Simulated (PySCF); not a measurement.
**SiO: density, localisation and related maps**

```xyz
2

Si    0.0000    0.0000   -0.5544
O     0.0000    0.0000    0.9696
```

Computed with PySCF 2.14.0, PBE0/def2-SVP, non-relativistic Hamiltonian with scalar-relativistic core potentials where named, at a bond length of 1.524 Å.

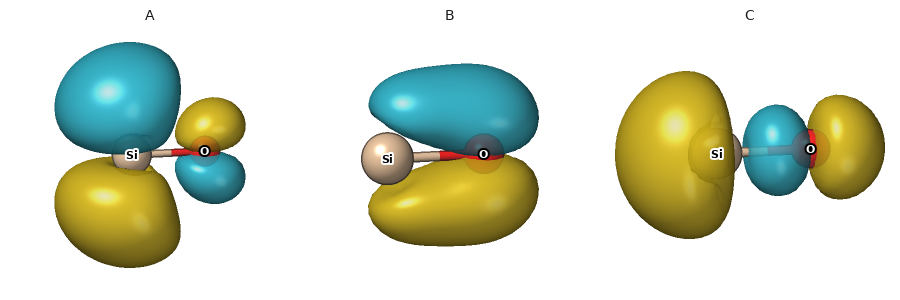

Figure 1. Three frontier orbitals, each drawn at the value that holds 80 % of its norm (yellow and cyan are the two phases), in no order; of a degenerate pair one member is drawn.

### Label each orbital by symmetry, say whether it is occupied, and order them by energy.

Orbital B: π, occupied, −9.34 eV; mainly on O (75 %).
Orbital C: σ, occupied, −8.68 eV; shared between the atoms (Si 60 %, O 40 %).
Orbital A: π, empty, −1.73 eV; mainly on Si (85 %).

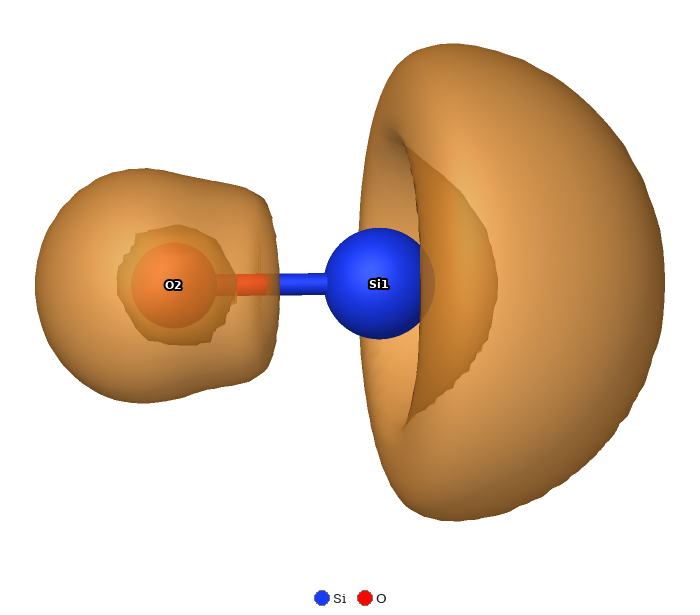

Figure 2. Isosurface of the ELF at 0.75 (orange), seen from one side. Core shells and regions of very low density are left out.

### Describe the localisation domains.

At this value the surface marks out one lobe on Si, pointing away from the bonds (lone pairs) and one region wrapped around O (its lone pairs, merged into a ring or cap). Along the contacts the grid gives the following. Si–O (1.52 Å): the ELF peaks at about 0.85 between the atoms (a short, strongly polar bond).

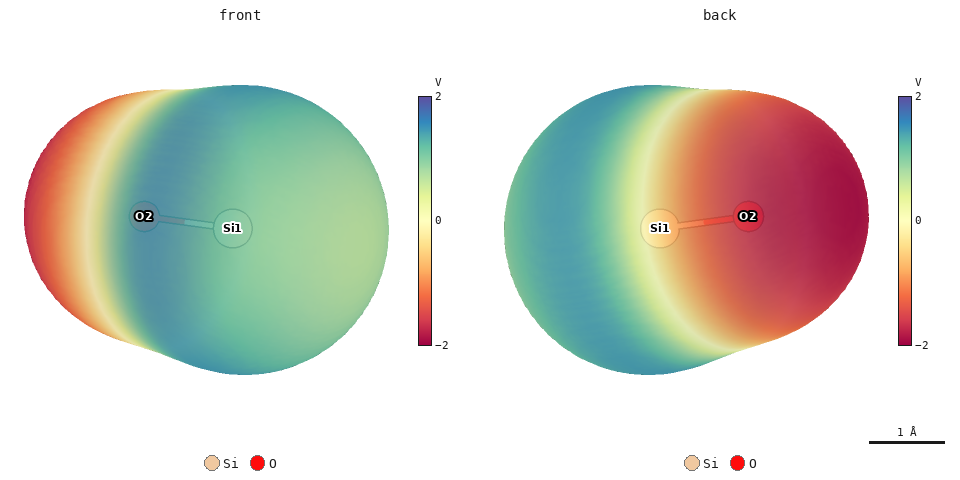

Figure 3. The molecular electrostatic potential painted on the density surface at 0.002 e/bohr³, seen from the front and from behind; red is negative and blue positive.

### Where is the surface potential most negative and most positive?

The most negative region (about −2.0 V) lies over O2, the most positive (about +1.5 V) over Si1. O2 is a likely acceptor of a hydrogen bond.
